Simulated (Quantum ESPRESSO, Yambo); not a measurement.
AlN (honeycomb monolayer), treated twice.

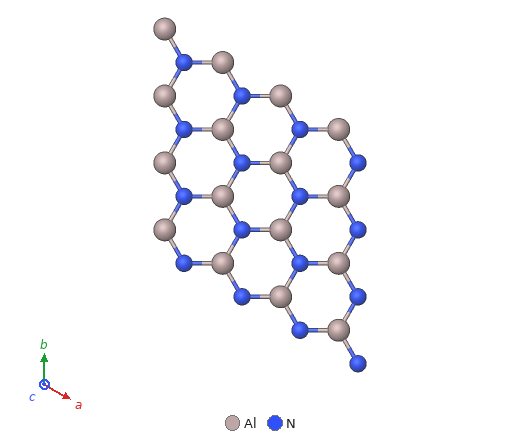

The structure (aluminium light grey, nitrogen blue). 4×4×1 cells are drawn.

The cell holds 2 atoms: 1 Al and 1 N. Cell: a = 3.127 Å, b = 3.127 Å, c = 14.000 Å, α = 90.0°, β = 90.0°, γ = 120.0°. Vacuum lies along c.

```xyz
2
Lattice="3.1272 0.0000 0.0000 -1.5636 2.7082 0.0000 0.0000 0.0000 14.0000" Properties=species:S:1:pos:R:3
Al    0.0000    1.8055    7.0000
N     1.5636    0.9027    7.0000
```

The structure was relaxed with PBE. The runs that relaxed it are not among those shown.

The first (Yambo, G0W0 on PBE, norm-conserving files, 12×12×1 mesh, 77 bands, screening to 129.3 eV, Godby-Needs plasmon pole) moved the gap on the mesh from 2.91 eV to 5.08 eV.

What gap does the second give (Yambo, one-shot Hartree-Fock on PBE, norm-conserving files, 12×12×1 mesh, 77 bands, static)?

9.99 eV, that is +4.91 eV from the first. Without screening, exchange opens the gap far too much.

Wall times in the study that this comes from, which may hold more runs than are used here (AlN, 2 atoms, k-mesh 12×12×1, cutoff 72 Ry), all on 8 MPI ranks of Arm Neoverse V1, shared host:

| program | run | level | bands | screening cutoff | frequencies | wall time |
| --- | --- | --- | --- | --- | --- | --- |
| Quantum ESPRESSO's pw.x | SCF | PBE | – | – | – | 6.5 s |
| Quantum ESPRESSO's pw.x | states at fixed density | PBE | 161 | – | – | 33 s |

Each time is that of one step. Some steps read the files of earlier runs, which need not all be listed here.

[Paths, hosts, dates, memory and timing lines, banners, echoed tables and standing remarks are left out of the program output.]

[Logs are printed without paths, hosts, clocks, repeated set-up lines and the standing remarks that a program may print on its own settings, such as how far it seeks lower states.]

[Runs of the session that timed out or met a known fault of the program may be left out.]

[Hosts, paths, dates, database ids (printed as entryN), source tags and the programs' standing remarks are cut or masked in the printed files.]

[This study's Quantum ESPRESSO runs used version 7.5.]
